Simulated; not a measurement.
# Structure: 1T-PbBrI monolayer

1T-PbBrI monolayer; a = 4.473 Å in the plane. This is the relaxed structure, by PBE with D3(BJ) dispersion.

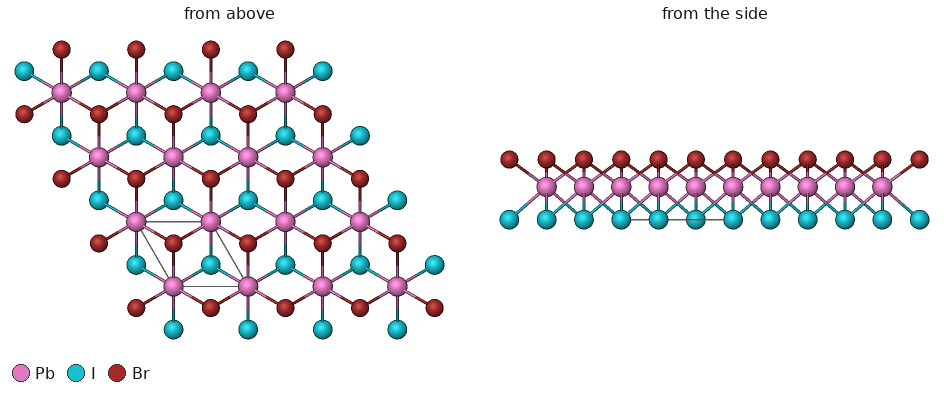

From bottom to top the planes hold I, Pb, Br, and the layer measures 3.60 Å from the lowest to the highest nuclei. Around each Pb lie three I and three Br, at the corners of an octahedron, three at 3.06 Å and three at 3.24 Å. Seen from above, the upper and lower neighbours of Pb show at different places, turned by about 60°, which tells the octahedron from a prism.

Cost of the run (cell relaxation, PBE-D3(BJ), PbIBr, 3 atoms, k-mesh 12×12×1, cutoff 420 eV): 62 s of wall time on 4 threads of AMD EPYC 7R43 (Zen 3), shared host.
